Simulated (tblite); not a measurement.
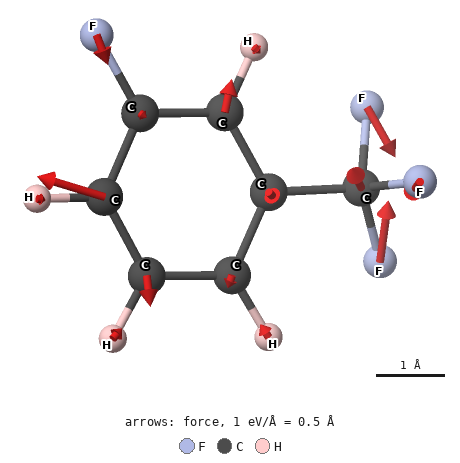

Starting geometry of C$_{7}$H$_{4}$F$_{4}$ with the computed forces as red arrows. A ball-and-stick model, seen at a tilt.

The calculation used tblite, GFN2-xTB geometry optimisation, gas phase. 

Is this structure relaxed? If not, where do the atoms go?

It isn't relaxed: the largest force vector, on a C atom, is 2.23 eV/Å. The final displacements follow the starting forces only in part (cosine between the two patterns 0.64). An F atom moves most after the best rigid fit: 0.17 Å. By element the largest moves are F 0.17 Å, C 0.08 Å, H 0.07 Å. Some distances before and after: C–F 1.409 → 1.348 Å, C–F 1.372 → 1.341 Å, C–C 1.365 → 1.384 Å, C–H 1.092 → 1.079 Å. Bond angles that change, for instance: F–C–F 114.4° → 106.7°, C–C–F 104.7° → 111.7°, C–C–F 107.0° → 112.8°. After 28 geometry steps the energy has fallen by 42.5 kJ/mol.

Cost: the GFN2-xTB geometry optimisation behind this (15 atoms in its input) took 0.18 s of wall time on 2 threads of AMD EPYC 7B13, with a peak memory of 0.18 GiB. The host was shared, so the time is rough.
